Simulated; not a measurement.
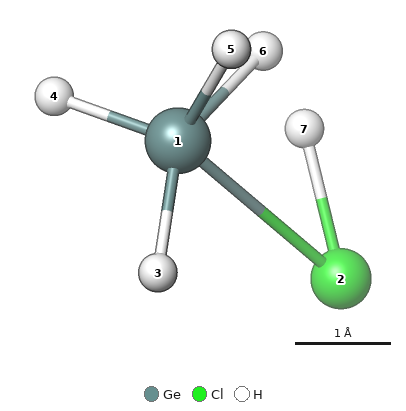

*The starting structure (ball-and-stick view, seen at a tilt; atoms are numbered from 1 in the order of the input). Sticks mark near contacts.*

Bond lengths as drawn: Cl–Ge 2.67 Å, Cl–H 1.63 Å and Ge–H 1.54 to 1.79 Å.

**Molecular dynamics, with input and output: GeH₅Cl (part 1 of 3)**

- system: GeH₅Cl
- method: RKS PBE0/def2-SVP

It belongs to a series of runs on one base structure; here: dynamics from the highest image of the converged band. Figures and captions count atoms from 1; the log counts them from 0 in places.

**Output**
```
Engine: dft, aarch64-unknown-linux-gnu
Functional definition: PBE0
  parameter a = 0.25
  parameter kappa = 0.804
  parameter beta = 0.06672455060314922
  exchange = (1 - a)*pbe_x(kappa = kappa, mu = beta*pi^2/3) + a*exact_x
  correlation = pbe_c(beta = beta)
790 factors; integrals over basis functions are off by at most 3.8e-4 eV
mean field evaluation 1: about -69097.1905 eV, gradient 1.8e1 eV
mean field evaluation 2: about -69096.9266 eV, gradient 2.1e1 eV
mean field evaluation 4: about -69097.7284 eV, gradient 8.0e-1 eV
mean field evaluation 8: about -69097.7283 eV, gradient 6.1e-3 eV
mean field -69097.72828676 eV, -2539.2946784161 hartree, gradient 4.9e-5 eV, S^2 0.000000; 0 other end points of the search recorded, 0 dependent functions left out
the calculation of the forces begins
reference -69097.72830955 eV, -2539.2946792534 hartree; 27, 27 occupied and 48, 48 virtual orbitals, 790 factors
md step     0: t =     0.00 fs  T =   300.0 K  F+E_penalty+E_count = -69097.72828676 eV  E_kin = 0.193890 eV  conserved = -69097.53439676 eV  (24 SCF iters)
these checks for a lower state are left out or cut short: starts, cluster_reference, orbital_swaps, neighbouring_geometries, increment
790 factors; integrals over basis functions are off by at most 3.3e-4 eV
mean field evaluation 16: about -69097.7257 eV, gradient 4.5e-3 eV
mean field -69097.72395378 eV, -2539.2945191818 hartree, gradient 8.2e-5 eV, S^2 0.000000; 0 other end points of the search recorded, 0 dependent functions left out
the calculation of the forces begins
reference -69097.72397653 eV, -2539.2945200181 hartree; 27, 27 occupied and 48, 48 virtual orbitals, 790 factors
md step     1: t =     0.50 fs  T =   293.4 K  F+E_penalty+E_count = -69097.72395378 eV  E_kin = 0.189614 eV  conserved = -69097.53433999 eV  (24 SCF iters)
[... from here on the SCF iterations and repeated set-up lines of each step are left out, up to the last step ...]
md step     2: t =     1.00 fs  T =   275.7 K  F+E_penalty+E_count = -69097.71241067 eV  E_kin = 0.178187 eV  conserved = -69097.53422398 eV  (24 SCF iters)
md step     3: t =     1.50 fs  T =   249.8 K  F+E_penalty+E_count = -69097.69548035 eV  E_kin = 0.161414 eV  conserved = -69097.53406673 eV  (24 SCF iters)
md step     4: t =     2.00 fs  T =   219.4 K  F+E_penalty+E_count = -69097.67568001 eV  E_kin = 0.141794 eV  conserved = -69097.53388633 eV  (24 SCF iters)
md step     5: t =     2.50 fs  T =   189.1 K  F+E_penalty+E_count = -69097.65591305 eV  E_kin = 0.122209 eV  conserved = -69097.53370444 eV  (26 SCF iters)
md step     6: t =     3.00 fs  T =   163.4 K  F+E_penalty+E_count = -69097.63911788 eV  E_kin = 0.105574 eV  conserved = -69097.53354340 eV  (26 SCF iters)
md step     7: t =     3.50 fs  T =   146.1 K  F+E_penalty+E_count = -69097.62787405 eV  E_kin = 0.094444 eV  conserved = -69097.53343053 eV  (25 SCF iters)
md step     8: t =     4.00 fs  T =   140.2 K  F+E_penalty+E_count = -69097.62397905 eV  E_kin = 0.090591 eV  conserved = -69097.53338806 eV  (22 SCF iters)
md step     9: t =     4.50 fs  T =   146.5 K  F+E_penalty+E_count = -69097.62810948 eV  E_kin = 0.094685 eV  conserved = -69097.53342440 eV  (22 SCF iters)
md step    10: t =     5.00 fs  T =   164.3 K  F+E_penalty+E_count = -69097.63969071 eV  E_kin = 0.106160 eV  conserved = -69097.53353066 eV  (22 SCF iters)
md step    11: t =     5.50 fs  T =   190.9 K  F+E_penalty+E_count = -69097.65704218 eV  E_kin = 0.123359 eV  conserved = -69097.53368296 eV  (26 SCF iters)
md step    12: t =     6.00 fs  T =   222.7 K  F+E_penalty+E_count = -69097.67775733 eV  E_kin = 0.143907 eV  conserved = -69097.53384998 eV  (26 SCF iters)
md step    13: t =     6.50 fs  T =   255.6 K  F+E_penalty+E_count = -69097.69919116 eV  E_kin = 0.165187 eV  conserved = -69097.53400396 eV  (26 SCF iters)
md step    14: t =     7.00 fs  T =   285.9 K  F+E_penalty+E_count = -69097.71891453 eV  E_kin = 0.184790 eV  conserved = -69097.53412481 eV  (25 SCF iters)
md step    15: t =     7.50 fs  T =   310.8 K  F+E_penalty+E_count = -69097.73506310 eV  E_kin = 0.200866 eV  conserved = -69097.53419707 eV  (26 SCF iters)
md step    16: t =     8.00 fs  T =   328.6 K  F+E_penalty+E_count = -69097.74658657 eV  E_kin = 0.212377 eV  conserved = -69097.53420990 eV  (26 SCF iters)
md step    17: t =     8.50 fs  T =   339.3 K  F+E_penalty+E_count = -69097.75341984 eV  E_kin = 0.219263 eV  conserved = -69097.53415656 eV  (26 SCF iters)
md step    18: t =     9.00 fs  T =   344.3 K  F+E_penalty+E_count = -69097.75657910 eV  E_kin = 0.222542 eV  conserved = -69097.53403734 eV  (26 SCF iters)
md step    19: t =     9.50 fs  T =   347.0 K  F+E_penalty+E_count = -69097.75813113 eV  E_kin = 0.224263 eV  conserved = -69097.53386773 eV  (24 SCF iters)
md step    20: t =    10.00 fs  T =   351.6 K  F+E_penalty+E_count = -69097.76093223 eV  E_kin = 0.227249 eV  conserved = -69097.53368346 eV  (25 SCF iters)
md step    21: t =    10.50 fs  T =   362.9 K  F+E_penalty+E_count = -69097.76805795 eV  E_kin = 0.234517 eV  conserved = -69097.53354083 eV  (26 SCF iters)
md step    22: t =    11.00 fs  T =   384.4 K  F+E_penalty+E_count = -69097.78195471 eV  E_kin = 0.248455 eV  conserved = -69097.53349954 eV  (25 SCF iters)
md step    23: t =    11.50 fs  T =   417.8 K  F+E_penalty+E_count = -69097.80358279 eV  E_kin = 0.269996 eV  conserved = -69097.53358653 eV  (25 SCF iters)
md step    24: t =    12.00 fs  T =   461.6 K  F+E_penalty+E_count = -69097.83207228 eV  E_kin = 0.298313 eV  conserved = -69097.53375942 eV  (26 SCF iters)
md step    25: t =    12.50 fs  T =   512.9 K  F+E_penalty+E_count = -69097.86541180 eV  E_kin = 0.331510 eV  conserved = -69097.53390160 eV  (26 SCF iters)
md step    26: t =    13.00 fs  T =   569.8 K  F+E_penalty+E_count = -69097.90213515 eV  E_kin = 0.368236 eV  conserved = -69097.53389912 eV  (28 SCF iters)
md step    27: t =    13.50 fs  T =   632.9 K  F+E_penalty+E_count = -69097.94281449 eV  E_kin = 0.409038 eV  conserved = -69097.53377600 eV  (28 SCF iters)
md step    28: t =    14.00 fs  T =   705.1 K  F+E_penalty+E_count = -69097.98947397 eV  E_kin = 0.455733 eV  conserved = -69097.53374134 eV  (28 SCF iters)
md step    29: t =    14.50 fs  T =   786.8 K  F+E_penalty+E_count = -69098.04249588 eV  E_kin = 0.508501 eV  conserved = -69097.53399480 eV  (28 SCF iters)
md step    30: t =    15.00 fs  T =   871.7 K  F+E_penalty+E_count = -69098.09783026 eV  E_kin = 0.563355 eV  conserved = -69097.53447504 eV  (28 SCF iters)
md step    31: t =    15.50 fs  T =   948.6 K  F+E_penalty+E_count = -69098.14799378 eV  E_kin = 0.613108 eV  conserved = -69097.53488604 eV  (28 SCF iters)
md step    32: t =    16.00 fs  T =  1008.0 K  F+E_penalty+E_count = -69098.18645391 eV  E_kin = 0.651478 eV  conserved = -69097.53497600 eV  (28 SCF iters)
md step    33: t =    16.50 fs  T =  1047.1 K  F+E_penalty+E_count = -69098.21147191 eV  E_kin = 0.676752 eV  conserved = -69097.53471973 eV  (28 SCF iters)
md step    34: t =    17.00 fs  T =  1071.4 K  F+E_penalty+E_count = -69098.22668570 eV  E_kin = 0.692421 eV  conserved = -69097.53426488 eV  (28 SCF iters)
md step    35: t =    17.50 fs  T =  1091.1 K  F+E_penalty+E_count = -69098.23898033 eV  E_kin = 0.705179 eV  conserved = -69097.53380100 eV  (28 SCF iters)
md step    36: t =    18.00 fs  T =  1117.2 K  F+E_penalty+E_count = -69098.25554460 eV  E_kin = 0.722065 eV  conserved = -69097.53347981 eV  (28 SCF iters)
md step    37: t =    18.50 fs  T =  1157.4 K  F+E_penalty+E_count = -69098.28143393 eV  E_kin = 0.748046 eV  conserved = -69097.53338789 eV  (24 SCF iters)
md step    38: t =    19.00 fs  T =  1213.9 K  F+E_penalty+E_count = -69098.31811941 eV  E_kin = 0.784569 eV  conserved = -69097.53355004 eV  (28 SCF iters)
md step    39: t =    19.50 fs  T =  1283.0 K  F+E_penalty+E_count = -69098.36313311 eV  E_kin = 0.829223 eV  conserved = -69097.53390996 eV  (28 SCF iters)
md step    40: t =    20.00 fs  T =  1356.6 K  F+E_penalty+E_count = -69098.41105940 eV  E_kin = 0.876751 eV  conserved = -69097.53430849 eV  (29 SCF iters)
md step    41: t =    20.50 fs  T =  1426.0 K  F+E_penalty+E_count = -69098.45611183 eV  E_kin = 0.921606 eV  conserved = -69097.53450596 eV  (28 SCF iters)
md step    42: t =    21.00 fs  T =  1487.6 K  F+E_penalty+E_count = -69098.49578247 eV  E_kin = 0.961462 eV  conserved = -69097.53432008 eV  (28 SCF iters)
md step    43: t =    21.50 fs  T =  1546.4 K  F+E_penalty+E_count = -69098.53331185 eV  E_kin = 0.999448 eV  conserved = -69097.53386416 eV  (28 SCF iters)
md step    44: t =    22.00 fs  T =  1612.3 K  F+E_penalty+E_count = -69098.57565063 eV  E_kin = 1.042052 eV  conserved = -69097.53359852 eV  (28 SCF iters)
md step    45: t =    22.50 fs  T =  1690.8 K  F+E_penalty+E_count = -69098.62666550 eV  E_kin = 1.092765 eV  conserved = -69097.53390019 eV  (28 SCF iters)
md step    46: t =    23.00 fs  T =  1774.9 K  F+E_penalty+E_count = -69098.68171432 eV  E_kin = 1.147100 eV  conserved = -69097.53461467 eV  (29 SCF iters)
md step    47: t =    23.50 fs  T =  1848.6 K  F+E_penalty+E_count = -69098.72992817 eV  E_kin = 1.194721 eV  conserved = -69097.53520743 eV  (28 SCF iters)
md step    48: t =    24.00 fs  T =  1898.1 K  F+E_penalty+E_count = -69098.76203593 eV  E_kin = 1.226724 eV  conserved = -69097.53531206 eV  (28 SCF iters)
md step    49: t =    24.50 fs  T =  1920.3 K  F+E_penalty+E_count = -69098.77604922 eV  E_kin = 1.241101 eV  conserved = -69097.53494782 eV  (28 SCF iters)
md step    50: t =    25.00 fs  T =  1923.2 K  F+E_penalty+E_count = -69098.77730501 eV  E_kin = 1.242953 eV  conserved = -69097.53435242 eV  (28 SCF iters)
md step    51: t =    25.50 fs  T =  1920.4 K  F+E_penalty+E_count = -69098.77495821 eV  E_kin = 1.241181 eV  conserved = -69097.53377763 eV  (28 SCF iters)
md step    52: t =    26.00 fs  T =  1925.7 K  F+E_penalty+E_count = -69098.77798572 eV  E_kin = 1.244575 eV  conserved = -69097.53341069 eV  (28 SCF iters)
md step    53: t =    26.50 fs  T =  1947.7 K  F+E_penalty+E_count = -69098.79214906 eV  E_kin = 1.258796 eV  conserved = -69097.53335324 eV  (28 SCF iters)
md step    54: t =    27.00 fs  T =  1987.8 K  F+E_penalty+E_count = -69098.81831256 eV  E_kin = 1.284694 eV  conserved = -69097.53361837 eV  (28 SCF iters)
md step    55: t =    27.50 fs  T =  2039.7 K  F+E_penalty+E_count = -69098.85236605 eV  E_kin = 1.318279 eV  conserved = -69097.53408732 eV  (24 SCF iters)
md step    56: t =    28.00 fs  T =  2093.1 K  F+E_penalty+E_count = -69098.88725064 eV  E_kin = 1.352750 eV  conserved = -69097.53450069 eV  (28 SCF iters)
md step    57: t =    28.50 fs  T =  2139.0 K  F+E_penalty+E_count = -69098.91701720 eV  E_kin = 1.382452 eV  conserved = -69097.53456491 eV  (28 SCF iters)
md step    58: t =    29.00 fs  T =  2176.8 K  F+E_penalty+E_count = -69098.94106203 eV  E_kin = 1.406839 eV  conserved = -69097.53422346 eV  (28 SCF iters)
md step    59: t =    29.50 fs  T =  2213.9 K  F+E_penalty+E_count = -69098.96464757 eV  E_kin = 1.430816 eV  conserved = -69097.53383113 eV  (29 SCF iters)
md step    60: t =    30.00 fs  T =  2258.4 K  F+E_penalty+E_count = -69098.99346301 eV  E_kin = 1.459585 eV  conserved = -69097.53387794 eV  (29 SCF iters)
md step    61: t =    30.50 fs  T =  2308.8 K  F+E_penalty+E_count = -69099.02659061 eV  E_kin = 1.492186 eV  conserved = -69097.53440468 eV  (29 SCF iters)
md step    62: t =    31.00 fs  T =  2353.4 K  F+E_penalty+E_count = -69099.05596302 eV  E_kin = 1.521026 eV  conserved = -69097.53493708 eV  (27 SCF iters)
md step    63: t =    31.50 fs  T =  2380.0 K  F+E_penalty+E_count = -69099.07320620 eV  E_kin = 1.538170 eV  conserved = -69097.53503663 eV  (27 SCF iters)
md step    64: t =    32.00 fs  T =  2385.3 K  F+E_penalty+E_count = -69099.07629020 eV  E_kin = 1.541624 eV  conserved = -69097.53466577 eV  (26 SCF iters)
md step    65: t =    32.50 fs  T =  2377.2 K  F+E_penalty+E_count = -69099.07045383 eV  E_kin = 1.536379 eV  conserved = -69097.53407519 eV  (27 SCF iters)
md step    66: t =    33.00 fs  T =  2369.0 K  F+E_penalty+E_count = -69099.06463283 eV  E_kin = 1.531090 eV  conserved = -69097.53354237 eV  (28 SCF iters)
md step    67: t =    33.50 fs  T =  2373.3 K  F+E_penalty+E_count = -69099.06709978 eV  E_kin = 1.533847 eV  conserved = -69097.53325297 eV  (28 SCF iters)
md step    68: t =    34.00 fs  T =  2396.9 K  F+E_penalty+E_count = -69099.08242549 eV  E_kin = 1.549147 eV  conserved = -69097.53327864 eV  (28 SCF iters)
md step    69: t =    34.50 fs  T =  2439.5 K  F+E_penalty+E_count = -69099.11023143 eV  E_kin = 1.576637 eV  conserved = -69097.53359436 eV  (27 SCF iters)
md step    70: t =    35.00 fs  T =  2493.5 K  F+E_penalty+E_count = -69099.14563464 eV  E_kin = 1.611567 eV  conserved = -69097.53406776 eV  (26 SCF iters)
md step    71: t =    35.50 fs  T =  2548.4 K  F+E_penalty+E_count = -69099.18146023 eV  E_kin = 1.647003 eV  conserved = -69097.53445719 eV  (26 SCF iters)
md step    72: t =    36.00 fs  T =  2595.7 K  F+E_penalty+E_count = -69099.21207545 eV  E_kin = 1.677582 eV  conserved = -69097.53449364 eV  (26 SCF iters)
md step    73: t =    36.50 fs  T =  2635.4 K  F+E_penalty+E_count = -69099.23737113 eV  E_kin = 1.703266 eV  conserved = -69097.53410480 eV  (23 SCF iters)
md step    74: t =    37.00 fs  T =  2676.6 K  F+E_penalty+E_count = -69099.26348663 eV  E_kin = 1.729859 eV  conserved = -69097.53362730 eV  (26 SCF iters)
md step    75: t =    37.50 fs  T =  2729.3 K  F+E_penalty+E_count = -69099.29757550 eV  E_kin = 1.763972 eV  conserved = -69097.53360388 eV  (26 SCF iters)
md step    76: t =    38.00 fs  T =  2794.0 K  F+E_penalty+E_count = -69099.33994003 eV  E_kin = 1.805757 eV  conserved = -69097.53418320 eV  (26 SCF iters)
md step    77: t =    38.50 fs  T =  2857.8 K  F+E_penalty+E_count = -69099.38193649 eV  E_kin = 1.847022 eV  conserved = -69097.53491419 eV  (26 SCF iters)
md step    78: t =    39.00 fs  T =  2904.6 K  F+E_penalty+E_count = -69099.41247010 eV  E_kin = 1.877217 eV  conserved = -69097.53525360 eV  (26 SCF iters)
md step    79: t =    39.50 fs  T =  2926.0 K  F+E_penalty+E_count = -69099.42610797 eV  E_kin = 1.891066 eV  conserved = -69097.53504246 eV  (26 SCF iters)
md step    80: t =    40.00 fs  T =  2926.4 K  F+E_penalty+E_count = -69099.42580643 eV  E_kin = 1.891329 eV  conserved = -69097.53447738 eV  (26 SCF iters)
md step    81: t =    40.50 fs  T =  2918.7 K  F+E_penalty+E_count = -69099.42020940 eV  E_kin = 1.886358 eV  conserved = -69097.53385188 eV  (25 SCF iters)
md step    82: t =    41.00 fs  T =  2917.7 K  F+E_penalty+E_count = -69099.41910708 eV  E_kin = 1.885704 eV  conserved = -69097.53340314 eV  (26 SCF iters)
md step    83: t =    41.50 fs  T =  2934.1 K  F+E_penalty+E_count = -69099.42959204 eV  E_kin = 1.896320 eV  conserved = -69097.53327217 eV  (26 SCF iters)
md step    84: t =    42.00 fs  T =  2971.1 K  F+E_penalty+E_count = -69099.45374268 eV  E_kin = 1.920246 eV  conserved = -69097.53349690 eV  (26 SCF iters)
md step    85: t =    42.50 fs  T =  3023.5 K  F+E_penalty+E_count = -69099.48806289 eV  E_kin = 1.954069 eV  conserved = -69097.53399367 eV  (27 SCF iters)
md step    86: t =    43.00 fs  T =  3079.8 K  F+E_penalty+E_count = -69099.52499528 eV  E_kin = 1.990469 eV  conserved = -69097.53452640 eV  (26 SCF iters)
md step    87: t =    43.50 fs  T =  3128.4 K  F+E_penalty+E_count = -69099.55668437 eV  E_kin = 2.021908 eV  conserved = -69097.53477629 eV  (26 SCF iters)
md step    88: t =    44.00 fs  T =  3164.4 K  F+E_penalty+E_count = -69099.57974965 eV  E_kin = 2.045183 eV  conserved = -69097.53456654 eV  (26 SCF iters)
md step    89: t =    44.50 fs  T =  3192.8 K  F+E_penalty+E_count = -69099.59762297 eV  E_kin = 2.063502 eV  conserved = -69097.53412116 eV  (26 SCF iters)
md step    90: t =    45.00 fs  T =  3222.9 K  F+E_penalty+E_count = -69099.61691733 eV  E_kin = 2.082946 eV  conserved = -69097.53397099 eV  (26 SCF iters)
md step    91: t =    45.50 fs  T =  3257.5 K  F+E_penalty+E_count = -69099.63968778 eV  E_kin = 2.105311 eV  conserved = -69097.53437661 eV  (22 SCF iters)
md step    92: t =    46.00 fs  T =  3287.6 K  F+E_penalty+E_count = -69099.65975638 eV  E_kin = 2.124763 eV  conserved = -69097.53499346 eV  (25 SCF iters)
md step    93: t =    46.50 fs  T =  3299.3 K  F+E_penalty+E_count = -69099.66765487 eV  E_kin = 2.132365 eV  conserved = -69097.53528973 eV  (26 SCF iters)
md step    94: t =    47.00 fs  T =  3285.5 K  F+E_penalty+E_count = -69099.65847942 eV  E_kin = 2.123401 eV  conserved = -69097.53507867 eV  (26 SCF iters)
md step    95: t =    47.50 fs  T =  3250.0 K  F+E_penalty+E_count = -69099.63502507 eV  E_kin = 2.100480 eV  conserved = -69097.53454475 eV  (22 SCF iters)
md step    96: t =    48.00 fs  T =  3204.9 K  F+E_penalty+E_count = -69099.60530921 eV  E_kin = 2.071325 eV  conserved = -69097.53398415 eV  (22 SCF iters)
md step    97: t =    48.50 fs  T =  3163.3 K  F+E_penalty+E_count = -69099.57806523 eV  E_kin = 2.044447 eV  conserved = -69097.53361789 eV  (22 SCF iters)
md step    98: t =    49.00 fs  T =  3134.1 K  F+E_penalty+E_count = -69099.55913165 eV  E_kin = 2.025577 eV  conserved = -69097.53355489 eV  (22 SCF iters)
md step    99: t =    49.50 fs  T =  3119.0 K  F+E_penalty+E_count = -69099.54961951 eV  E_kin = 2.015821 eV  conserved = -69097.53379830 eV  (22 SCF iters)
md step   100: t =    50.00 fs  T =  3112.5 K  F+E_penalty+E_count = -69099.54584581 eV  E_kin = 2.011597 eV  conserved = -69097.53424910 eV  (22 SCF iters)
md step   101: t =    50.50 fs  T =  3104.3 K  F+E_penalty+E_count = -69099.54100758 eV  E_kin = 2.006312 eV  conserved = -69097.53469600 eV  (22 SCF iters)
md step   102: t =    51.00 fs  T =  3084.9 K  F+E_penalty+E_count = -69099.52860569 eV  E_kin = 1.993747 eV  conserved = -69097.53485862 eV  (22 SCF iters)
md step   103: t =    51.50 fs  T =  3051.4 K  F+E_penalty+E_count = -69099.50670031 eV  E_kin = 1.972127 eV  conserved = -69097.53457311 eV  (25 SCF iters)
md step   104: t =    52.00 fs  T =  3011.0 K  F+E_penalty+E_count = -69099.48007452 eV  E_kin = 1.946027 eV  conserved = -69097.53404777 eV  (25 SCF iters)
md step   105: t =    52.50 fs  T =  2975.3 K  F+E_penalty+E_count = -69099.45677643 eV  E_kin = 1.922949 eV  conserved = -69097.53382723 eV  (25 SCF iters)
md step   106: t =    53.00 fs  T =  2948.8 K  F+E_penalty+E_count = -69099.44008950 eV  E_kin = 1.905839 eV  conserved = -69097.53425066 eV  (25 SCF iters)
md step   107: t =    53.50 fs  T =  2922.4 K  F+E_penalty+E_count = -69099.42374277 eV  E_kin = 1.888722 eV  conserved = -69097.53502030 eV  (25 SCF iters)
md step   108: t =    54.00 fs  T =  2878.9 K  F+E_penalty+E_count = -69099.39617516 eV  E_kin = 1.860629 eV  conserved = -69097.53554645 eV  (25 SCF iters)
md step   109: t =    54.50 fs  T =  2806.3 K  F+E_penalty+E_count = -69099.34921437 eV  E_kin = 1.813684 eV  conserved = -69097.53553017 eV  (25 SCF iters)
md step   110: t =    55.00 fs  T =  2704.3 K  F+E_penalty+E_count = -69099.28286174 eV  E_kin = 1.747786 eV  conserved = -69097.53507599 eV  (22 SCF iters)
md step   111: t =    55.50 fs  T =  2583.3 K  F+E_penalty+E_count = -69099.20405507 eV  E_kin = 1.669599 eV  conserved = -69097.53445609 eV  (25 SCF iters)
md step   112: t =    56.00 fs  T =  2458.1 K  F+E_penalty+E_count = -69099.12256336 eV  E_kin = 1.588652 eV  conserved = -69097.53391184 eV  (25 SCF iters)
md step   113: t =    56.50 fs  T =  2341.8 K  F+E_penalty+E_count = -69099.04709060 eV  E_kin = 1.513493 eV  conserved = -69097.53359759 eV  (25 SCF iters)
```

A run of the PBE0/def2-SVP dynamics calculation behind this (7 atoms in its input) took 3.4 min on 2 threads of Arm Neoverse V2, with a peak memory of 0.17 GiB. The command was `dft run input.yaml --threads 2 --pin off --max-ram 3072MiB --backend cpu --events-out ev --progress --plain --runs-dir out`. The host was shared with other jobs. The program was a development build.
